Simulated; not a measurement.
## Electronic structure of C₂H₄NSi (charge −1) in real space

Input file:

```
crystal:
  periodic: [false, false, false]
  atoms:
    - {symbol: C, position_ang: [0.049221, 1.874283, -1.402814]}
    - {symbol: C, position_ang: [0.380619, 1.061129, -0.515401]}
    - {symbol: Si, position_ang: [0.782364, -0.157971, 0.708728]}
    - {symbol: N, position_ang: [-0.109431, -1.681817, 0.644849]}
    - {symbol: H, position_ang: [2.216433, -0.599838, 0.656126]}
    - {symbol: H, position_ang: [0.549637, 0.317107, 2.113902]}
    - {symbol: H, position_ang: [0.027536, -2.154287, -0.241598]}
    - {symbol: H, position_ang: [-1.108254, -1.530558, 0.730334]}
basis:
  gaussian: {orbitals: "def2-TZVPPD.json"}
total_charge: -1
hamiltonian: {xc: pbe0, dispersion: d4}
output: {orbitals: {seedname: orbitals}}
```

Run with:

```sh
dft run in.yaml --threads 2 --pin off --events-out ev --progress --plain --max-ram 4352MiB
```

Geometry: PBE0-D4/def2-TZVPD.

These are results of an electronic-structure code, RKS PBE0-D4/def2-TZVPPD, not measurements.

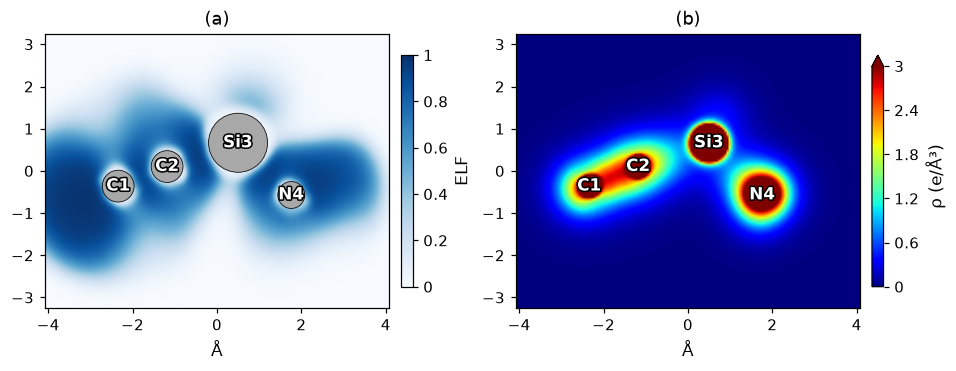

Figure 1. (a) electron localisation function; (b) electron density on the plane of atoms C2, Si3 and N4. Grey discs cover the atomic cores in the ELF map.

### What do the fields say about this system?

The plane passes through C, Si and N nuclei. C–C (1.25 Å): ρ at the midpoint is about 2.8 e/Å³; the ELF peaks at about 0.90 between the atoms: a short, multiple covalent bond. Si–N (1.77 Å): ρ is about 1 e/Å³ halfway; the ELF peaks at about 0.90 between the atoms: a shared but strongly polarised pair. C–Si (1.77 Å): ρ at the midpoint is about 1.1 e/Å³; the ELF peaks at about 0.95 between the atoms: localised, covalent bonding. The ELF also peaks beside C1 and N4, away from the bonds: lone-pair regions.

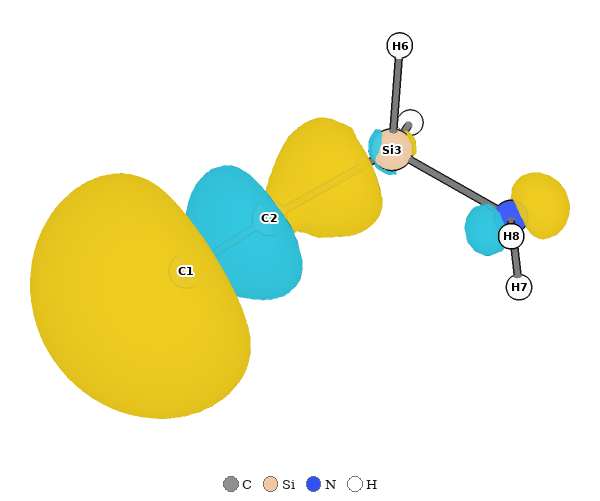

Figure 2. The HOMO at ±0.08 Å⁻³ᐟ² (yellow and cyan are the two phases), seen at an oblique angle.

### What is the character of this orbital?

It lies mainly on C1 (about 80 %) and C2 (about 15 %). Its energy is −1.68 eV.

The PBE0-D4/def2-TZVPPD run behind this (8 atoms in its input) took 1.4 s of wall time on 2 threads of AMD EPYC 9B45. The host was shared, so the time is rough. The program was a development build.
